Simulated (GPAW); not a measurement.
**Run report: CH₂GaNO, calculation of the molecule and its ions (part 1 of 2)**

System: CH₂GaNO.
Method: revPBE/real-space grid, scalar-relativistic datasets (GPAW 26.7.0).

The geometry comes from this level: GFN2-xTB.

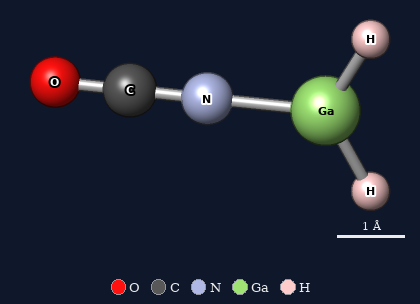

*The structure (ball-and-stick view, seen at a tilt). Sticks mark near contacts.*

## The input (run.py)
```python
from ase import Atoms
from gpaw import GPAW
from gpaw.utilities.adjust_cell import adjust_cell

# Geometry
atoms = Atoms('OCNGaHH',
    positions=[[  0.509780,  -2.835730,   0.341950],
               [  0.311590,  -1.706490,   0.207260],
               [  0.107820,  -0.535810,   0.067570],
               [ -0.226170,   1.240760,  -0.150480],
               [ -0.027540,   1.814300,  -1.571240],
               [ -0.675470,   2.022970,   1.104940]])
adjust_cell(atoms, 5.0, h=0.2)

energies = {}
for name, charge, unpaired in [('neutral', 0, 0), ('oxidised', 1, 1), ('reduced', -1, 1)]:
    atoms.set_initial_magnetic_moments([unpaired / len(atoms)] * len(atoms))
    calc = GPAW(mode='fd',
                h=0.2,
                xc='revPBE',
                charge=charge,
                occupations={'name': 'fermi-dirac', 'width': 0.0, 'fixmagmom': unpaired > 0},
                maxiter=120,
                poissonsolver={'name': 'fd'},
                symmetry='off',
                txt='-')
    atoms.calc = calc
    energies[name] = atoms.get_potential_energy()
    print(f'{name:10} {energies[name]:12.5f} eV')

ip = energies['oxidised'] - energies['neutral']
print(f'Vertical IP             {ip:.3f} eV')
ea = energies['neutral'] - energies['reduced']
print(f'Vertical EA: {ea:.3f} eV')
```

Machine: 1 thread of Arm Neoverse V1, 24 GiB of memory available, shared host.

Launched with:
```bash
python run.py > run.log
```

## What the program printed
```
__  _  _
 | _ |_)|_||  |
 |__||  | ||/\| - 26.7.0

units:  Angstrom and eV
cores:  1
OpenMP: False

Versions:
  Python: 3.12.14
  ASE:    3.29.0
  Numpy:  2.5.5
  Scipy:  1.18.1
  Libxc:  7.0.0

        _gpaw.cpython-312-aarch64-linux-gnu.so

Input parameters:
  mode=FD(),
  charge=0.0,
  h=0.2,
  maxiter=120,
  occupations=Occupations(name='fermi-dirac', width=0.0, fixmagmom=False),
  poissonsolver=PoissonSolver(name='fd'),
  symmetry=Symmetry(point_group=False, time_reversal=False),
  xc=XC(name='revPBE')

Diagonalizing LCAO Hamiltonian
Converting LCAO to fd mode
          .---------------------------.
         /|                           |
        / |                           |
       /  |                           |
      /   |                           |
     /    |                           |
    /     |                           |
   /      |                           |
  /       |                           |
 *        |        H                  |
 |        |                           |
 |        |         Ga                |
 |        |         N                 |
 |        |         OH                |
 |        |                           |
 |        |                           |
 |        .---------------------------.
 |       /                           /
 |      /                           /
 |     /                           /
 |    /                           /
 |   /                           /
 |  /                           /
 | /                           /
 |/                           /
 *---------------------------*

Atoms  # Å, Bohr magnetons
|   | symbol |        x |         y |        z |    initial magnetic moments |
|---|--------|----------|-----------|----------|-----------------------------|
| 0 |      O | 6.192625 |  5.170650 | 6.975100 | ( 0.0000,  0.0000,  0.0000) |
| 1 |      C | 5.994435 |  6.299890 | 6.840410 | ( 0.0000,  0.0000,  0.0000) |
| 2 |      N | 5.790665 |  7.470570 | 6.700720 | ( 0.0000,  0.0000,  0.0000) |
| 3 |     Ga | 5.456675 |  9.247140 | 6.482670 | ( 0.0000,  0.0000,  0.0000) |
| 4 |      H | 5.655305 |  9.820680 | 5.061910 | ( 0.0000,  0.0000,  0.0000) |
| 5 |      H | 5.007375 | 10.029350 | 7.738090 | ( 0.0000,  0.0000,  0.0000) |

Unit cell  # Å
| periodic |         x |         y |         z |   lengths |    angles |
|----------|-----------|-----------|-----------|-----------|-----------|
|       no | 11.200000 |  0.000000 |  0.000000 | 11.200000 | 90.000000 |
|       no |  0.000000 | 15.200000 |  0.000000 | 15.200000 | 90.000000 |
|       no |  0.000000 |  0.000000 | 12.800000 | 12.800000 | 90.000000 |

Number of symmetries: 1
Symmetry operations  # r_c * U_cc + t_c -> r_c
|   | kind |            matrix            |
|---|------|------------------------------|
| 0 |  E   |  1, 0, 0,  0, 1, 0,  0, 0, 1 |

BZ-sampling:
  Number of BZ points: 1
  Number of IBZ points: 1

  Monkhorst-Pack size: [1, 1, 1]
  Monkhorst-Pack shift: [0, 0, 0]

K-points  # in reciprocal-cell coordinates
|   |                                coordinates |     weight |
|---|--------------------------------------------|------------|
| 0 | (  0.00000000,   0.00000000,   0.00000000) | 1.00000000 |

Uniform wave function grid shape: (np.int64(55), np.int64(75), np.int64(63))
Spin-components: 1 (collinear spins)
Bands:           16
Projectors:      26
Spin-degeneracy: 2
Datatype:        float64

  Storage: CPU
  Wave functions: 33_264_000 bytes (33_264_000 per core)

Parallelization:
  kpt:    1
  domain: 1
  band:   1

Density:
  Valence electrons: 20.0
  Components: 1
  Grid points: [56 76 64]
  Charge: 0.0  # |e|

Potential:
  Grid points: [56 76 64]

species:
  O:
    name:    Oxygen
    Z:       8.0
    valence: 6
    core:    2
    charge:  0.0  # [|e|]
    file:    O.revPBE.gz
    compensation charges:
      type: gauss
      rc: 0.21  # [Å]
      lmax: 2
    cutoffs:
      filter: 1.17  # [Å]
      core: 0.83  # [Å]
    projectors
    | kind |    occ | energy [eV] | rcut [Å] |
    |------|--------|-------------|----------|
    |   2s |  2.000 |     -23.998 |    0.688 |
    |   2p |  4.000 |      -8.969 |    0.598 |
    |    s |        |       3.214 |    0.688 |
    |    p |        |      18.243 |    0.598 |
    |    d |        |       0.000 |    0.619 |

    Using partial waves for O as LCAO basis

  C:
    name:    Carbon
    Z:       6.0
    valence: 4
    core:    2
    charge:  0.0  # [|e|]
    file:    C.revPBE.gz
    compensation charges:
      type: gauss
      rc: 0.20  # [Å]
      lmax: 2
    cutoffs:
      filter: 1.14  # [Å]
      core: 1.14  # [Å]
    projectors
    | kind |    occ | energy [eV] | rcut [Å] |
    |------|--------|-------------|----------|
    |   2s |  2.000 |     -13.783 |    0.635 |
    |   2p |  2.000 |      -5.237 |    0.635 |
    |    s |        |      13.429 |    0.635 |
    |    p |        |      21.974 |    0.635 |
    |    d |        |       0.000 |    0.635 |

    Using partial waves for C as LCAO basis

  N:
    name:    Nitrogen
    Z:       7.0
    valence: 5
    core:    2
    charge:  0.0  # [|e|]
    file:    N.revPBE.gz
    compensation charges:
      type: gauss
      rc: 0.18  # [Å]
      lmax: 2
    cutoffs:
      filter: 1.11  # [Å]
      core: 0.96  # [Å]
    projectors
    | kind |    occ | energy [eV] | rcut [Å] |
    |------|--------|-------------|----------|
    |   2s |  2.000 |     -18.619 |    0.603 |
    |   2p |  3.000 |      -7.035 |    0.529 |
    |    s |        |       8.592 |    0.603 |
    |    p |        |      20.177 |    0.529 |
    |    d |        |       0.000 |    0.577 |

    Using partial waves for N as LCAO basis

  Ga:
    name:    Gallium
    Z:       31.0
    valence: 3
    core:    28
    charge:  0.0  # [|e|]
    file:    Ga.revPBE.gz
    compensation charges:
      type: gauss
      rc: 0.37  # [Å]
      lmax: 2
    cutoffs:
      filter: 2.06  # [Å]
      core: 4.17  # [Å]
    projectors
    | kind |    occ | energy [eV] | rcut [Å] |
    |------|--------|-------------|----------|
    |   4s |  2.000 |      -8.879 |    1.164 |
    |   4p |  1.000 |      -2.530 |    1.164 |
    |    s |        |      18.332 |    1.164 |
    |    p |        |      24.682 |    1.164 |
    |    d |        |       0.000 |    1.164 |

    Using partial waves for Ga as LCAO basis

  H:
    name:    Hydrogen
    Z:       1.0
    valence: 1
    core:    0
    charge:  0.0  # [|e|]
    file:    H.revPBE.gz
    compensation charges:
      type: gauss
      rc: 0.15  # [Å]
      lmax: 2
    cutoffs:
      filter: 0.85  # [Å]
      core: 0.53  # [Å]
    projectors
    | kind |    occ | energy [eV] | rcut [Å] |
    |------|--------|-------------|----------|
    |   1s |  1.000 |      -6.547 |    0.476 |
    |    s |        |      20.664 |    0.476 |
    |    p |        |       0.000 |    0.476 |

    Using partial waves for H as LCAO basis

Reference energy: -57468.814175  # eV

eigensolver:
  PPCG
  Converge bands: occupied
  niter=2

density mixing:
  MSR1-Mixer
  Pratt-step length: 0.05
  Maximum mixing coefficient: 0.75
  Old densities: 10
  SVD Regularization: 0.005
  Good broyden scale: 1.0
  Trust region scale: 1.0
  Backstep threshold: 4.0
  History deletion threshold: 6.0
  Fourier metric: weight=20.0, sigma=0.015

occupation numbers:
  # Zero width

Jacobi solver with 4 multi-grid levels
    Coarsest grid: 14 x 19 x 16 points
    Stencil: 6*3+1=19 point O(h^6) finite-difference Laplacian
    Max iterations: 1000
    Tolerance: 2.000000e-10

xc functional:
  name: revPBE with 2 nearest neighbor stencil
interpolation: tri-quintic # 5. degree polynomial

Initialization done in: 6.652 s

convergence criteria:
- Maximum [total energy] change in last 3 cyles: 0.0005 eV / valence electron
- Maximum integral of absolute [dens]ity change: 0.0001 electrons / valence electron
- Maximum integral of absolute [eigenst]ate change: 4e-08 eV^2 / valence electron
maximum number of iterations: 120

SCF iterations
|iter     |     time |      energy | eigst |  dens |
|---------|----------|-------------|-------|-------|
|iter:   1| 00:00:08 |  -35.746449 | +1.19 |       |
|iter:   2| 00:00:11 |  -35.183713 | +0.08 | -0.65 |
|iter:   3| 00:00:16 |  -32.426858 | +0.21 | -0.70 |
|iter:   4| 00:00:19 |  -32.380969 | -0.11 | -1.26 |
|iter:   5| 00:00:22 |  -32.351307 | -0.96 | -1.60 |
|iter:   6| 00:00:25 |  -32.353508 | -1.72 | -1.83 |
|iter:   7| 00:00:28 |  -32.354357c| -2.77 | -2.24 |
|iter:   8| 00:00:30 |  -32.354807c| -3.50 | -2.72 |
|iter:   9| 00:00:32 |  -32.354815c| -4.36 | -3.33 |
|iter:  10| 00:00:33 |  -32.354818c| -5.25 | -4.02c|
|iter:  11| 00:00:35 |  -32.354700c| -6.02 | -4.40c|
|iter:  12| 00:00:37 |  -32.354804c| -6.80 | -4.98c|
|iter:  13| 00:00:38 |  -32.354817c| -7.58c| -5.39c|

Converged in 13 steps
SCF loop duration: 31.029 s (2.387 s/step)
Energy contributions relative to reference atoms: (reference = -57468.814175)

Energy contributions:
  Kinetic:          57.286120
  Coulomb:         -58.546336
  Zero:              1.389969
  External:          0.000000
  Xc:              -32.484570
  Entropy:           0.000000
  Spinorbit:         0.000000
  ----------------------------
  Free energy:     -32.354817
  Extrapolated:    -32.354817

dipole moment: (-0.102927, 0.553645, -0.067536)  # |e|*Ang

Fermi level: -4.656
Eigenvalues  # (at kpt = [0.000, 0.000, 0.000])
| band index |      eig [eV] | occ [0-2] |
|------------|---------------|-----------|
|          0 |       -27.630 |     2.000 |
|        ... |               |           |
|          2 |       -13.815 |     2.000 |
|          3 |       -11.954 |     2.000 |
|          4 |       -11.115 |     2.000 |
|          5 |       -11.079 |     2.000 |
|          6 |        -9.857 |     2.000 |
|          7 |        -8.238 |     2.000 |
|          8 |        -7.245 |     2.000 |
|          9 |        -6.753 |     2.000 |
|         10 |        -2.559 |     0.000 |
|         11 |        -0.692 |     0.000 |
|         12 |        -0.383 |     0.000 |
|         13 |         0.554 |     0.000 |
|         14 |         0.614 |     0.000 |
|         15 |         0.801 |     0.000 |

Gap: 4.194 eV
Transition (v -> c):
  (s=0, k=0, n=9, [0.00, 0.00, 0.00]) -> (s=0, k=0, n=10, [0.00, 0.00, 0.00])
No difference between direct/indirect transitions
vacuum-level: 0.000  # V
neutral       -32.35482 eV
  __  _  _
 | _ |_)|_||  |
 |__||  | ||/\| - 26.7.0

units:  Angstrom and eV
cores:  1
OpenMP: False

Versions:
  Python: 3.12.14
  ASE:    3.29.0
  Numpy:  2.5.5
  Scipy:  1.18.1
  Libxc:  7.0.0

        _gpaw.cpython-312-aarch64-linux-gnu.so

Input parameters:
  mode=FD(),
  charge=1,
  h=0.2,
  maxiter=120,
  occupations=Occupations(name='fermi-dirac', width=0.0, fixmagmom=True),
  poissonsolver=PoissonSolver(name='fd'),
  symmetry=Symmetry(point_group=False, time_reversal=False),
  xc=XC(name='revPBE')

Diagonalizing LCAO Hamiltonian
Converting LCAO to fd mode
          .---------------------------.
         /|                           |
        / |                           |
       /  |                           |
      /   |                           |
     /    |                           |
    /     |                           |
   /      |                           |
  /       |                           |
 *        |        H                  |
 |        |                           |
 |        |         Ga                |
 |        |         N                 |
 |        |         OH                |
 |        |                           |
 |        |                           |
 |        .---------------------------.
 |       /                           /
 |      /                           /
 |     /                           /
 |    /                           /
 |   /                           /
 |  /                           /
 | /                           /
 |/                           /
 *---------------------------*

Atoms  # Å, Bohr magnetons
|   | symbol |        x |         y |        z |    initial magnetic moments |
|---|--------|----------|-----------|----------|-----------------------------|
| 0 |      O | 6.192625 |  5.170650 | 6.975100 | ( 0.0000,  0.0000,  0.1667) |
| 1 |      C | 5.994435 |  6.299890 | 6.840410 | ( 0.0000,  0.0000,  0.1667) |
| 2 |      N | 5.790665 |  7.470570 | 6.700720 | ( 0.0000,  0.0000,  0.1667) |
| 3 |     Ga | 5.456675 |  9.247140 | 6.482670 | ( 0.0000,  0.0000,  0.1667) |
| 4 |      H | 5.655305 |  9.820680 | 5.061910 | ( 0.0000,  0.0000,  0.1667) |
| 5 |      H | 5.007375 | 10.029350 | 7.738090 | ( 0.0000,  0.0000,  0.1667) |

Unit cell  # Å
| periodic |         x |         y |         z |   lengths |    angles |
|----------|-----------|-----------|-----------|-----------|-----------|
|       no | 11.200000 |  0.000000 |  0.000000 | 11.200000 | 90.000000 |
|       no |  0.000000 | 15.200000 |  0.000000 | 15.200000 | 90.000000 |
|       no |  0.000000 |  0.000000 | 12.800000 | 12.800000 | 90.000000 |

Number of symmetries: 1
Symmetry operations  # r_c * U_cc + t_c -> r_c
|   | kind |            matrix            |
|---|------|------------------------------|
| 0 |  E   |  1, 0, 0,  0, 1, 0,  0, 0, 1 |

BZ-sampling:
  Number of BZ points: 1
  Number of IBZ points: 1

  Monkhorst-Pack size: [1, 1, 1]
  Monkhorst-Pack shift: [0, 0, 0]

K-points  # in reciprocal-cell coordinates
|   |                                coordinates |     weight |
|---|--------------------------------------------|------------|
| 0 | (  0.00000000,   0.00000000,   0.00000000) | 1.00000000 |

Uniform wave function grid shape: (np.int64(55), np.int64(75), np.int64(63))
Spin-components: 2 (collinear spins)
Bands:           16
Projectors:      26
Spin-degeneracy: 1
Datatype:        float64

  Storage: CPU
  Wave functions: 66_528_000 bytes (66_528_000 per core)

Parallelization:
  kpt:    1
  domain: 1
  band:   1

Density:
  Valence electrons: 20.0
  Components: 2
  Grid points: [56 76 64]
  Charge: 1.0  # |e|

Potential:
  Grid points: [56 76 64]

species:
  O:
    name:    Oxygen
    Z:       8.0
    valence: 6
    core:    2
    charge:  0.0  # [|e|]
    file:    O.revPBE.gz
    compensation charges:
      type: gauss
      rc: 0.21  # [Å]
      lmax: 2
    cutoffs:
      filter: 1.17  # [Å]
      core: 0.83  # [Å]
    projectors
    | kind |    occ | energy [eV] | rcut [Å] |
    |------|--------|-------------|----------|
    |   2s |  2.000 |     -23.998 |    0.688 |
    |   2p |  4.000 |      -8.969 |    0.598 |
    |    s |        |       3.214 |    0.688 |
    |    p |        |      18.243 |    0.598 |
    |    d |        |       0.000 |    0.619 |

    Using partial waves for O as LCAO basis
```

The GPAW run behind this (6 atoms in its input) took 3.3 min on one thread of Arm Neoverse V1. The machine was shared, so the time is rough.
